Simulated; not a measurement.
# Tc of BaAlCu in the AlB2 type from its phonons

Wanted: λ, ω_log and Tc of BaAlCu in the AlB2 type. The cell shown first is a relaxed one, from steps not shown here.

Method: DFT PBEsol, scalar-relativistic, plane waves, PAW; PAW set soft_1.

The structure was built from a prototype and need not be the compound's stable phase.

## 1. The cell after earlier relaxation steps

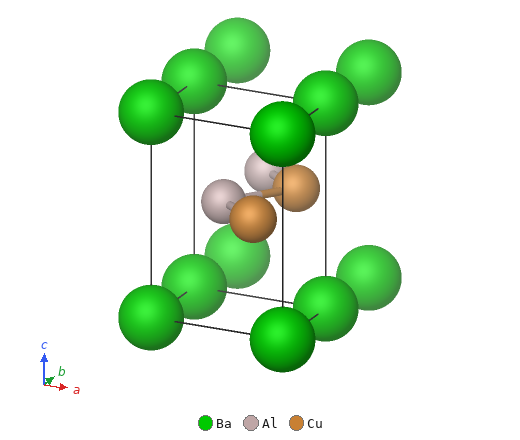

The cell as given, slightly off an axis (barium green, aluminium light grey, copper orange). 1×2×1 cells are drawn. Some periodic images of atoms are drawn too.

## 2. Coupling and resistivity: q 3×3×2, k 6×6×4, scattering 8×8×8

The run that gives the couplings also evaluates McMillan's and Allen and Dynes's formulas and, where asked, the Eliashberg equations, over a range of μ*.

Input file input.yaml:

```yaml
crystal:
  lattice:
    - [4.3104748046, -2.6741e-06, 0.0]
    - [-2.1552350864, 3.7329820202, 0.0]
    - [0.0, 0.0, 4.9457630848]
  atoms:
    - { symbol: Ba, position: [0.0, 0.0, 0.0] }
    - { symbol: Al, position: [0.3333333333, 0.6666666667, 0.5] }
    - { symbol: Cu, position: [0.6666666667, 0.3333333333, 0.5] }
kpoints:
  mp_grid: { grid: [6, 6, 4] }
hamiltonian:
  xc: pbesol
  pseudopotentials: { kind: paw, paw: { folder: soft_1 }, xc_functional: pbe }
scf:
  occupations: { method: methfessel_paxton, width: 0.2 }
output:
  eigenvalues: true
phonons:
  method: dfpt
  qmesh: [3, 3, 2]
  temperatures: { t_max: 1000, t_step: 50 }
  qpath:
    path:
      - [[0.0, 0.0, 0.0], [0.5, 0.0, 0.0], [0.33333333, 0.33333333, 0.0], [0.0, 0.0, 0.0], [0.0, 0.0, 0.5], [0.5, 0.0, 0.5], [0.33333333, 0.33333333, 0.5], [0.0, 0.0, 0.5]]
      - [[0.5, 0.0, 0.5], [0.5, 0.0, 0.0]]
      - [[0.33333333, 0.33333333, 0.5], [0.33333333, 0.33333333, 0.0]]
    npoints: 10
  electrical_resistivity:
    mesh: [8, 8, 8]
    temperatures: [20.0, 50.0, 77.0, 100.0, 150.0, 200.0, 300.0, 400.0, 600.0, 800.0]
  superconductivity: { mesh: [8, 8, 8] }
```

Started as:

```console
$ dft run input.yaml --threads 4 --pin off --max-ram 12288MiB --backend cpu --events-out ev --progress --plain --runs-dir out
```

Numbers of over 12 decimals in the logs are rounded to 6 here.

What it wrote:

```text
Warning: phonons: the dynamical matrix that this run interpolates holds no multipole term above the dipole-dipole one, and a site of this crystal is no centre of inversion, so its interpolated transverse optical and acoustic branches and sound speeds can stay off near Gamma, and the density of states and the thermodynamics with them. What a run solves at a wave vector of phonons.qpoints, Gamma apart, where the deck admits one, is free of this, and under fd what a larger phonons.supercell samples
Engine: dft, aarch64-unknown-linux-gnu
Pseudopotentials: kind: paw
Pseudopotential: Ba, paw, valence charge 10, recommended cutoff 420 eV (normal), soft_1/Ba.paw
Pseudopotential: Al, paw, valence charge 3, recommended cutoff 420 eV (normal), soft_1/Al.paw
Pseudopotential: Cu, paw, valence charge 19, recommended cutoff 420 eV (normal), soft_1/Cu.paw
Functional definition: PBEsol
  exchange = pbesol_x
  correlation = pbesol_c
Crystal: 3 atoms, lattice volume = 79.582 Å³
Basis set: ecut = 420 eV, 1511 PW (Γ), exchange–correlation on 60×60×72 points (8 copies of the dense FFT grid, shifted against one another)
Bands: 20, of which v1, the nominal top of the filled ones, is band 16 counted from 1 (15 counted from 0)
Symmetry: 12 space group operations
k-points: 21 of 144 (time reversal used)
Non-local potential: Ba, projectors of the file, l = 0: 3, l = 1: 2, l = 2: 2, l = 3: 2
Non-local potential: Al, projectors of the file, l = 0: 2, l = 1: 2, l = 2: 1
Non-local potential: Cu, projectors of the file, l = 0: 3, l = 1: 2, l = 2: 3, l = 3: 1
PAW form: soft (Blöchl's): semilocal exchange-correlation on the pseudo side does not see the compensation charge
PAW frozen core: Ba, regenerated for the run's functional, and the local potential with it (the file was generated under x = pbe(κ = 0.804, μ = 0.219515), c = pbe(β = 0.066725))
PAW frozen core: Al, regenerated for the run's functional, and the local potential with it (the file was generated under x = pbe(κ = 0.804, μ = 0.219515), c = pbe(β = 0.066725))
PAW frozen core: Cu, regenerated for the run's functional, and the local potential with it (the file was generated under x = pbe(κ = 0.804, μ = 0.219515), c = pbe(β = 0.066725))
PAW one-centre angular grid: Ba, 194 points (default); XC on 64 Gauss nodes
PAW one-centre angular grid: Al, 110 points (default); XC on 64 Gauss nodes
PAW one-centre angular grid: Cu, 590 points (default); XC on 64 Gauss nodes
Initial density: superposition of atomic densities (chi_scale 0.1, normalization cell, long waves kept (reshape's long-wave potential 0.00 eV rms))
Initial wavefunctions: pseudopotential atomic-orbital guess
Functional: x = pbesol(κ = 0.804, μ = 0.123457), c = pbesol(β = 0.046)
SCF iter   1: F=—  HF=-12996.806538 eV  |F-HF|=—  |Δ(HF+E_count)|=         —  Δρ=8.62e-1  dr2=5.24e2  ethr=3.10e-3  ⟨swp⟩=9.0  Hψ=5768  notcnv=0
automatic band count: the SCF goes on with 24 bands, as 20 were too few: they end inside the smearing window of the response
preconditioner: auto → Kerker (q_TF=auto, 2.344 Å⁻¹)  [metal: Δε(μ)=0.008 eV  Ē_g=8.465 eV  σ=0.200 eV  W_gap=0.04  n_scr=20 (ndim 8)  ℏωp=19.5 eV  f_vac=0.000  D(μ)=9.05/eV (n_scr^D=120)]
SCF iter   2: F=—  HF=-12979.190866 eV  |F-HF|=—  |Δ(HF+E_count)|=    1.76e1  S|Δr|=    0.00e0  Δρ=3.33e-1  dr2=7.65e1  ethr=3.10e-3  ⟨swp⟩=4.1  Hψ=1467  notcnv=0  defer=26
SCF iter   3: F=—  HF=-12976.662874 eV  |F-HF|=—  |Δ(HF+E_count)|=    2.53e0  S|Δr|=    0.00e0  Δρ=8.78e-2  dr2=6.72e0  ethr=3.10e-3  ⟨swp⟩=2.2  Hψ=970  notcnv=0  defer=29
SCF iter   4: F=—  HF=-12976.519401 eV  |F-HF|=—  |Δ(HF+E_count)|=   1.43e-1  S|Δr|=    0.00e0  Δρ=5.68e-2  dr2=2.72e0  ethr=3.10e-3  ⟨swp⟩=2.0  Hψ=788  notcnv=0  defer=35
SCF iter   5: F=—  HF=-12976.355777 eV  |F-HF|=—  |Δ(HF+E_count)|=   1.64e-1  S|Δr|=    0.00e0  Δρ=3.58e-2  dr2=1.18e0  ethr=3.10e-3  ⟨swp⟩=1.0  Hψ=471  notcnv=0  defer=35
SCF iter   6: F=—  HF=-12976.234963 eV  |F-HF|=—  |Δ(HF+E_count)|=   1.21e-1  S|Δr|=    0.00e0  Δρ=1.80e-2  dr2=2.97e-1  ethr=3.10e-3  ⟨swp⟩=1.1  Hψ=675  notcnv=0  defer=35
SCF iter   7: F=—  HF=-12976.192673 eV  |F-HF|=—  |Δ(HF+E_count)|=   4.23e-2  S|Δr|=    0.00e0  Δρ=4.57e-3  dr2=1.27e-2  ethr=9.28e-4  ⟨swp⟩=1.9  Hψ=517  notcnv=0  defer=35
SCF iter   8: F=—  HF=-12976.192224 eV  |F-HF|=—  |Δ(HF+E_count)|=   4.49e-4  S|Δr|=    0.00e0  Δρ=9.58e-4  dr2=7.06e-4  ethr=3.98e-5  ⟨swp⟩=2.0  Hψ=755  notcnv=0  defer=35
SCF iter   9: F=—  HF=-12976.192193 eV  |F-HF|=—  |Δ(HF+E_count)|=   3.16e-5  S|Δr|=    0.00e0  Δρ=3.20e-4  dr2=6.10e-5  ethr=2.21e-6  ⟨swp⟩=2.0  Hψ=605  notcnv=0  defer=35
SCF iter  10: F=—  HF=-12976.192189 eV  |F-HF|=—  |Δ(HF+E_count)|=   3.44e-6  S|Δr|=    0.00e0  Δρ=1.13e-4  dr2=9.70e-6  ethr=1.91e-7  ⟨swp⟩=1.0  Hψ=469  notcnv=0  defer=35
[...]
SCF 1 converged in 15 iterations: F = -12976.192188 eV  dr2 = 8.11e-12
  greatest PAW one-centre occupation: 1.000 electrons in one spin orbital (limit 2), on the Cu atom at site 2 (counted from 0), in its partial waves of l = 0
Initial density: read from a saved state, or passed on in memory by an earlier SCF of this step, an earlier step, the calling program or the single point that the run made first
[...]
eigensolver tolerance schedule: the retry pair's looser diagonalisation over-reported the residual by 1129441.53 of it (diagonalisation noise at an unbounded share of the residual, at the tolerance the schedule requests for it); recorded, not acted on — ethr = c·dr2/N_el stays at c = 1.0e-1
preconditioner: auto → Kerker (q_TF=auto, 2.344 Å⁻¹)  [metal: Δε(μ)=0.124 eV  Ē_g=7.770 eV  σ=0.200 eV  W_gap=0.50  n_scr=20 (ndim 8)  ℏωp=19.5 eV  f_vac=0.000  D(μ)=3.55/eV (n_scr^D=22)]
[...]
SCF 2 converged in 5 iterations: F = -12976.192188 eV  dr2 = 8.82e-13
phonons: the bands overlap, so this run is a metal and interpolates without the dipole-dipole term. If the crystal is really an insulator or semiconductor, its LO-TO splitting is missing
NSCF: frozen V_eff on 21 k-points
WARN: eigensolver did not converge (k=6): 1 band(s) unlocked after 20 sweeps at ethr=1.97e-12 eV (storage-precision floor; scheduled 1.00e-12 eV) (lowest unlocked band 23, counted from 0; max residual 1.69e-4 eV among the unlocked bands, 1.69e-4 eV over every band; other slots of this pass that fall short are told together in one closing line; warning suppressed until the next SCF loop or pass starts)
NSCF: frozen V_eff on 60 k-points
[...]
50.00      7.0291e0              no      4.7120e0      4.7120e0      1.1663e1        7.5820e0          6.9998e0
     77.00      1.3479e1              no      9.3109e0      9.3109e0      2.1815e1        1.4124e1          1.3418e1
    100.00      1.9085e1              no      1.3360e1      1.3360e1      3.0535e1        1.9817e1          1.9004e1
    150.00      3.1208e1              no      2.2204e1      2.2204e1      4.9217e1        3.2218e1          3.1078e1
    200.00      4.3212e1              no      3.1059e1      3.1059e1      6.7518e1        4.4610e1          4.3018e1
    300.00      6.6981e1              no      4.8845e1      4.8845e1      1.0325e2        6.9439e1          6.6622e1
    400.00      9.0347e1              no      6.6552e1      6.6552e1      1.3794e2        9.4217e1          8.9772e1
    600.00      1.3486e2              no      1.0021e2      1.0021e2      2.0418e2        1.4250e2          1.3367e2
    800.00      1.7555e2              no      1.2996e2      1.2996e2      2.6675e2        1.8803e2          1.7356e2
  mean free path at 20 K (of a tensor a third of its trace): 284 nm by what each carries, 178 by the Fermi surface alone
  Hall coefficient in a weak field at 20 K (a third of the trace): 1.707e-10 m³/C (how far it moves between the two finest meshes is not known); by each state's relaxation time: 1.538e-10 m³/C; by a constant relaxation time: 1.005e-10 m³/C
  mean free path at 50 K (of a tensor a third of its trace): 32.5 nm by what each carries, 23.3 by the Fermi surface alone
  Hall coefficient in a weak field at 50 K (a third of the trace): 1.530e-10 m³/C (how far it moves between the two finest meshes is not known); by each state's relaxation time: 1.428e-10 m³/C; by a constant relaxation time: 1.008e-10 m³/C
  mean free path at 77 K (of a tensor a third of its trace): 15.9 nm by what each carries, 12.0 by the Fermi surface alone
  Hall coefficient in a weak field at 77 K (a third of the trace): 1.199e-10 m³/C (how far it moves between the two finest meshes is not known); by each state's relaxation time: 1.127e-10 m³/C; by a constant relaxation time: 1.014e-10 m³/C
  mean free path at 100 K (of a tensor a third of its trace): 11.0 nm by what each carries, 8.39 by the Fermi surface alone
  Hall coefficient in a weak field at 100 K (a third of the trace): 1.070e-10 m³/C (how far it moves between the two finest meshes is not known); by each state's relaxation time: 1.008e-10 m³/C; by a constant relaxation time: 1.022e-10 m³/C
  mean free path at 150 K (of a tensor a third of its trace): 6.56 nm by what each carries, 5.09 by the Fermi surface alone
  Hall coefficient in a weak field at 150 K (a third of the trace): 9.821e-11 m³/C (how far it moves between the two finest meshes is not known); by each state's relaxation time: 9.290e-11 m³/C; by a constant relaxation time: 1.047e-10 m³/C
  mean free path at 200 K (of a tensor a third of its trace): 4.69 nm by what each carries, 3.66 by the Fermi surface alone
  Hall coefficient in a weak field at 200 K (a third of the trace): 9.890e-11 m³/C (how far it moves between the two finest meshes is not known); by each state's relaxation time: 9.368e-11 m³/C; by a constant relaxation time: 1.085e-10 m³/C
  mean free path at 300 K (of a tensor a third of its trace): 3.00 nm by what each carries, 2.34 by the Fermi surface alone
  Hall coefficient in a weak field at 300 K (a third of the trace): 1.098e-10 m³/C (how far it moves between the two finest meshes is not known); by each state's relaxation time: 1.040e-10 m³/C; by a constant relaxation time: 1.185e-10 m³/C
  mean free path at 400 K (of a tensor a third of its trace): 2.22 nm by what each carries, 1.73 by the Fermi surface alone
  Hall coefficient in a weak field at 400 K (a third of the trace): 1.257e-10 m³/C (how far it moves between the two finest meshes is not known); by each state's relaxation time: 1.189e-10 m³/C; by a constant relaxation time: 1.295e-10 m³/C
  mean free path at 600 K (of a tensor a third of its trace): 1.51 nm by what each carries, 1.15 by the Fermi surface alone
  Hall coefficient in a weak field at 600 K (a third of the trace): 1.599e-10 m³/C (how far it moves between the two finest meshes is not known); by each state's relaxation time: 1.511e-10 m³/C; by a constant relaxation time: 1.495e-10 m³/C
  mean free path at 800 K (of a tensor a third of its trace): 1.20 nm by what each carries, 0.887 by the Fermi surface alone
  Hall coefficient in a weak field at 800 K (a third of the trace): 1.914e-10 m³/C (how far it moves between the two finest meshes is not known); by each state's relaxation time: 1.815e-10 m³/C; by a constant relaxation time: 1.657e-10 m³/C
  the resistivity times a path that all electrons share, by the Fermi surface of the deck's mesh alone (a third of the trace): 1.484e-15 Ω·m²
  not converged in the mesh (λ; λ_tr; the resistivity at 20 K by 58.91 %; the resistivity at 50 K by 83.73 %; the resistivity at 77 K by 83.49 %; the resistivity at 100 K by 82.27 %; the resistivity at 150 K by 80.20 %; the resistivity at 200 K by 78.34 %; the resistivity at 300 K by 74.55 %; the resistivity at 400 K by 71.47 %; the resistivity at 600 K by 69.46 %; the resistivity at 800 K by 71.61 %): between neighb [...]
  vibrations of 18 cells: unjudged by the run; compare a larger repeat
  the changes of the potential over all sites missed a rigid shift's by 0.00 % (the site terms' by 0.01 %)
--- Superconductivity: potentials and phonons of a 3×3×2 supercell ---
           mesh         λ    ħω_log (meV)  μ* declared at (meV)
          8×8×8    0.8049           7.934               12.089
          4×4×4    0.7832           7.581               10.944
  λ by the species' shares of the modes' patterns: Ba 0.4140, Al 0.1862, Cu 0.2047
  with the Fermi level up to 31.0 meV (the hardest mode) off, states and modes as they are: density of states 1.4305 to 1.5218 /eV of one spin and cell, λ 0.7987 to 0.8853
  transition temperature on the deck's mesh (K), isotropic and anisotropic, restricted to the Fermi surface (FSR) and over the full bandwidth (FBW), and the last with the density of states resolved in a narrower window:
        μ*   McMillan   Allen–Dynes      iso. FSR      iso. FBW    aniso. FSR    aniso. FBW  narrow window
      0.08      4.953         5.249         4.799         4.826         5.000         5.021          5.028
      0.10      4.369         4.604         4.108         4.128         4.308         4.324          4.328
      0.12      3.808         3.993         3.478         3.497         3.675         3.692          3.691
      0.13      3.537         3.701         3.186         3.206         3.381         3.399          3.396
      0.14      3.273         3.418         2.908         2.931         3.102         3.122          3.116
      0.16      2.769         2.881         2.399         2.428         2.588         2.615          2.603
      0.20      1.866         1.931         1.557         1.601         1.731         1.775          1.752
  isotope coefficients −∂ln Tc/∂ln M under μ* = 0.13, the force constants as they are, of the isotropic transitions restricted to the Fermi surface and over the full bandwidth: Ba 0.258 and 0.260, Al 0.061 and 0.061, Cu 0.105 and 0.106
  gaps at the Fermi level over the full bandwidth under μ* = 0.1, 1.081 K: 0.404 to 1.018 meV
  gaps at the Fermi level over the full bandwidth under μ* = 0.13, 0.850 K: 0.286 to 0.803 meV
  gaps at the Fermi level over the full bandwidth under μ* = 0.16, 0.654 K: 0.194 to 0.620 meV
  not converged in the mesh (λ): between neighbouring meshes, the two finest first, λ moves by 2.70 % and the anisotropic transition temperature over the full bandwidth at μ* = 0.13 by 1.11 %; converged means that the two finest part by at most 2.00 % and 5.00 %
  vibrations of 18 cells: unjudged by the run; compare a larger repeat
  the changes of the potential over all sites missed a rigid shift's by 0.00 % (the site terms' by 0.01 %)
[key lines of the parts left out:]
SCF converged after 15 iterations
Free energy (F): -12976.192188 eV
Fermi energy:    8.388237 eV
```

It took 10 min on 4 threads of Arm Neoverse V1, shared host; peak memory 5.8 GiB; 41 min of CPU time.

The column dr2 measures how far the density is from self-consistency, as an energy; F and HF (Harris–Foulkes) agree once it is small.

Numbers from this step:

- volume per atom: 26.53 Å³/atom
- metallic on mesh: yes
- gap on the k-mesh: 0 eV
- zero point energy: 0.06692 eV/cell
- share of imaginary modes in the plain interpolation between solved wavevectors: 0
- highest frequency, solved or plainly interpolated: 250.2 cm⁻¹
- Debye temperature (second moment): 259 K
- resistivity at 300 K: 66.98 μΩ cm, mean of the axes
- coupling constant λ: 0.8049
- density of states at the Fermi level: 1.436 states/eV a spin and cell
- log mean phonon energy ħω_log: 7.934 meV
- transport coupling constant λ_tr: 0.8751, 0.8751, 0.7814 (xx, yy, zz)
- Drude plasma energy: 4.73, 4.73, 2.892 eV (xx, yy, zz)
- resistivity times mean free path: 12.58, 12.58, 19.37 × 10⁻¹⁶ Ω m² (xx, yy, zz)
- second-moment phonon energy ħω₂: 12.09 meV

Transition temperatures:

```
  μ*  McMillan Tc (K)  Allen–Dynes Tc (K)  isotropic Fermi-surface Tc (K)  isotropic full bandwidth Tc (K)  anisotropic Fermi-surface Tc (K)  anisotropic full bandwidth Tc (K)  anisotropic narrow window Tc (K)
0.08             4.95                5.25                             4.8                             4.83                                 5                               5.02                              5.03
 0.1             4.37                 4.6                            4.11                             4.13                              4.31                               4.32                              4.33
0.12             3.81                3.99                            3.48                              3.5                              3.68                               3.69                              3.69
0.13             3.54                 3.7                            3.19                             3.21                              3.38                                3.4                               3.4
0.14             3.27                3.42                            2.91                             2.93                               3.1                               3.12                              3.12
0.16             2.77                2.88                             2.4                             2.43                              2.59                               2.61                               2.6
 0.2             1.87                1.93                            1.56                              1.6                              1.73                               1.77                              1.75
```

[end of part 1 of 3]

[Logs are printed without paths, hosts, clocks, repeated set-up lines and the standing remarks that a program may print on its own settings, such as how far it seeks lower states.]

[Hosts, paths, dates, database ids (printed as entryN), source tags and the programs' standing remarks are cut or masked in the printed files.]
